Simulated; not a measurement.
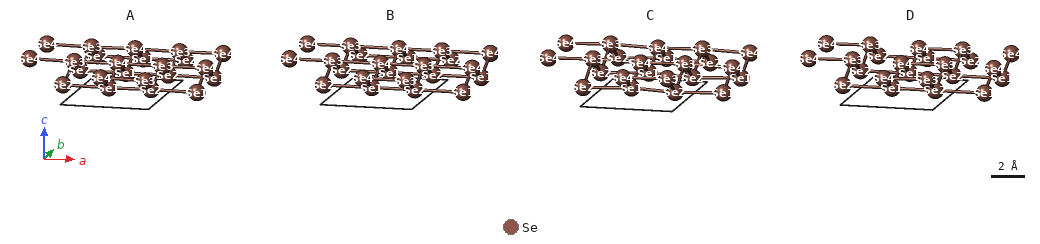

4 geometries from one relaxation of a free-standing layer of Se (a generated structure, set up in P1) (coarse preliminary run), in shuffled order. The picture is a ball-and-stick view of the 1 × 2 repeat of the cell, outlined in the plane, without the vacuum, seen slightly off an axis.

The calculation used DFT PBE, scalar-relativistic, plane waves, PAW. Settings: plane-wave cutoff 420 eV; k-point mesh 4 × 6 × 1; occupations gaussian; smearing width 0.2 eV; no spin polarisation; cell and atoms relaxed; force threshold 0.025 eV/Å; at most 60 steps.

Put them in the order of the run, from the start to the converged end.

Answer. A, C, D, B. They are steps 0, 1, 2, 9, at +0.665 eV per cell of the calculation, +0.113 eV per cell of the calculation, +54.1 meV per cell of the calculation relative to the last. The atom that moves furthest relative to the cell and the layer's centre is Se3 (0.22 Å at 76° to the normal (+c side)). In the plane the drawn cell goes a 5.601 → 5.799 Å (+3.5 %), b 9.002 → 9.204 Å (+2.2 %). Among the contacts that change: Se2–Se3 2.120 → 2.525 Å, Se3–Se4 2.804 → 3.069 Å, Se2–Se3 (another image) 2.765 → 2.525 Å, Se1–Se4 2.345 → 2.525 Å. Among the angles between lasting bonds that change: Se1–Se2–Se3 95.3° → 90.1°, Se2–Se1–Se4 87.3° → 89.9°, Se3–Se2–Se3 133.8° → 131.4°. Over 6 accepted moves (9 points after the start) the energy falls by 0.665 eV per cell of the calculation. The largest force component goes from 3.3 to 0.019 eV/Å. The line search rejected the trial steps at points 3, 5 of the run. The SCF was repeated once at an unchanged geometry on a basis and grid sized afresh for the cell, which shifted the energy by 0.3 meV per cell of the calculation at most. The run took 6.6 min on 1 thread of Intel(R) Xeon(R) Processor @ 2.70GHz (shared host), peak memory 0.78 GiB.
